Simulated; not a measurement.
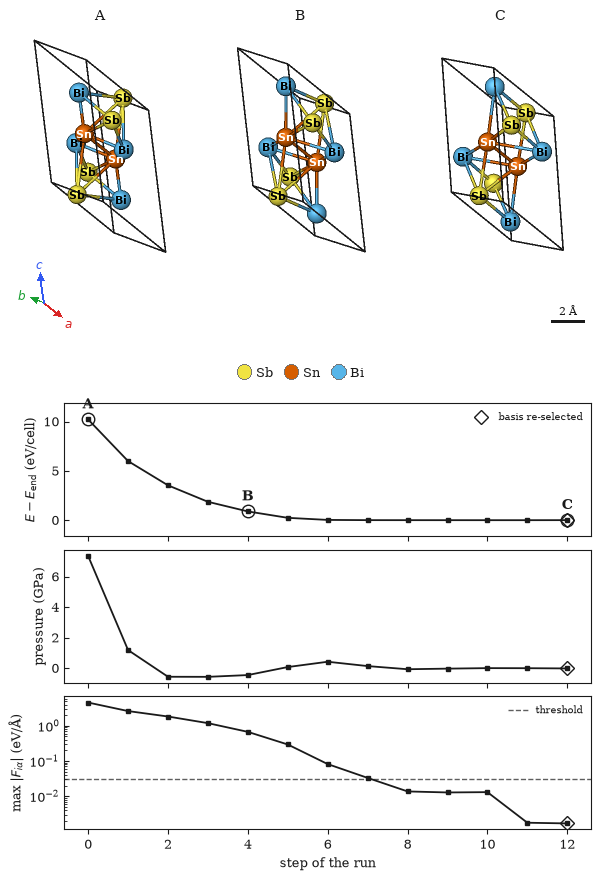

Frames of a relaxation of crystalline SnBi₂Sb₂ (a generated structure, set up in Ibam), marked on the history of the run. A ball-and-stick model of the cell of the calculation, seen slightly off an axis.

The start is a swapped structure.

Computed with DFT, PAW plane waves, PBE.

The input:
```yaml
crystal:
  lattice:
    - [0.0, 0.0, 6.824195]
    - [7.192739, -3.794873, 3.412098]
    - [7.192739, 3.794873, -3.412098]
  atoms:
    - { symbol: Sb, position: [0.34, 0.0129, 0.6929] }
    - { symbol: Sb, position: [0.66, 0.9871, 0.3071] }
    - { symbol: Sb, position: [0.16, 0.6929, 0.0129] }
    - { symbol: Sb, position: [0.84, 0.3071, 0.9871] }
    - { symbol: Sn, position: [0.25, 0.5, 0.5] }
    - { symbol: Sn, position: [0.75, 0.5, 0.5] }
    - { symbol: Bi, position: [0.3252, 0.773, 0.4234] }
    - { symbol: Bi, position: [0.6748, 0.227, 0.5766] }
    - { symbol: Bi, position: [0.1748, 0.4234, 0.773] }
    - { symbol: Bi, position: [0.8252, 0.5766, 0.227] }
  symmetry: { tolerance: 0.0003 }
kpoints:
  mp_grid: { grid: [4, 4, 4], shift: [0, 0, 0] }
magnetization:
  spin_polarized: false
scf:
  occupations: { method: fermi_dirac }
  lower_state_search: "off"
hamiltonian:
  pseudopotentials: { kind: paw }
  xc: pbe
basis:
  ecutwfc: 420
  fft_grid_basis: typed
relax:
  max_steps: 60
  cell: { p_target: 0.0 }
  f_tol: 0.03
output:
  forces: true
  stress: true
  eigenvalues: true
  bader: true
  populations: true
  elf: true
  write_potential: true
  volumetric_format: npy
  dos:
    e_range: [-12, 8]
    de: 0.05
    projected: { site_lists: { Bi: [Bi], Sb: [Sb], Sn: [Sn] } }
checkpoint:
  read: saved_state
```

Run as
```bash
dft run input.yaml --threads 2 --pin off --max-ram 3584MiB --backend cpu --events-out ev --progress --plain --runs-dir out
```

What happens along the run?

Over 11 accepted moves (12 points after the start) the energy falls by 10.210 eV per cell of the calculation. The largest force component goes from 4.6 to 0.0017 eV/Å. Pressure: 7.35 GPa at the start and −0.02 GPa at the end. The SCF was repeated once at an unchanged geometry on a basis and grid sized afresh for the cell, which shifted the energy by 4.9 meV per cell of the calculation at most. The largest moves relative to the cell, 1.15 Å, are those of Bi7, Bi8, Bi9 and Bi10. Bi9 goes roughly along [2 −1 3]. Largest moves by element: Bi 1.15 Å, Sb 0.37 Å. Sn stays in place. The drawn cell changes as follows: a 6.824 → 6.554 Å (−4.0 %), b = c 8.819 → 8.221 Å (−6.8 %), α 70.7° → 77.9°, β 112.8° → 113.5°, γ 67.2° → 66.5°; the volume changes by −10.2 %. Some distances before and after: Sn5–Bi10 2.582 → 3.429 Å, Sb1–Bi10 3.749 → 3.145 Å, Sb1–Bi7 3.666 → 3.074 Å, Sb1–Bi8 3.703 → 3.282 Å. Bond angles that change, for instance: Bi7–Sn5–Bi10 118.2° → 90.8°, Sn5–Bi10–Sn6 82.7° → 57.1°, Bi7–Sn5–Bi8 97.3° → 122.9°. The space group stays Ibam (No. 72). Energy changes below include the shifts from bases selected anew. From step 0 to 4: Bi atoms move most (0.76 Å), volume −6.0 %, energy −9.327 eV per cell of the calculation. From step 4 to 12: Bi atoms move most (0.41 Å), volume −4.4 %, energy −0.882 eV per cell of the calculation.

```json
{"step": "0", "E − E(0), meV/atom": "0.00", "largest force component, eV/Å": "4.6077", "pressure, GPa": "7.35", "volume, Å³/atom": "37.254", "note": ""}
{"step": "1", "E − E(0), meV/atom": "-422.25", "largest force component, eV/Å": "2.6359", "pressure, GPa": "1.18", "volume, Å³/atom": "38.270", "note": ""}
{"step": "2", "E − E(0), meV/atom": "-668.01", "largest force component, eV/Å": "1.8453", "pressure, GPa": "-0.57", "volume, Å³/atom": "37.158", "note": ""}
{"step": "3", "E − E(0), meV/atom": "-834.94", "largest force component, eV/Å": "1.1947", "pressure, GPa": "-0.57", "volume, Å³/atom": "35.807", "note": ""}
{"step": "4", "E − E(0), meV/atom": "-932.75", "largest force component, eV/Å": "0.6748", "pressure, GPa": "-0.46", "volume, Å³/atom": "35.005", "note": ""}
{"step": "5", "E − E(0), meV/atom": "-997.55", "largest force component, eV/Å": "0.2951", "pressure, GPa": "0.07", "volume, Å³/atom": "34.085", "note": ""}
{"step": "6", "E − E(0), meV/atom": "-1018.78", "largest force component, eV/Å": "0.0817", "pressure, GPa": "0.42", "volume, Å³/atom": "33.395", "note": ""}
{"step": "7", "E − E(0), meV/atom": "-1021.01", "largest force component, eV/Å": "0.0331", "pressure, GPa": "0.13", "volume, Å³/atom": "33.351", "note": ""}
{"step": "8", "E − E(0), meV/atom": "-1021.24", "largest force component, eV/Å": "0.0136", "pressure, GPa": "-0.07", "volume, Å³/atom": "33.553", "note": ""}
{"step": "9", "E − E(0), meV/atom": "-1021.36", "largest force component, eV/Å": "0.0127", "pressure, GPa": "-0.03", "volume, Å³/atom": "33.522", "note": ""}
{"step": "10", "E − E(0), meV/atom": "-1021.44", "largest force component, eV/Å": "0.0130", "pressure, GPa": "0.00", "volume, Å³/atom": "33.453", "note": ""}
{"step": "11", "E − E(0), meV/atom": "-1021.46", "largest force component, eV/Å": "0.0018", "pressure, GPa": "-0.01", "volume, Å³/atom": "33.471", "note": ""}
{"step": "12", "E − E(0), meV/atom": "-1020.97", "largest force component, eV/Å": "0.0017", "pressure, GPa": "-0.02", "volume, Å³/atom": "33.471", "note": "same geometry, new basis"}
```

Timing: the run behind this (10 atoms in its input) took 5 min on 2 threads (processor not recorded). The program was a development build.
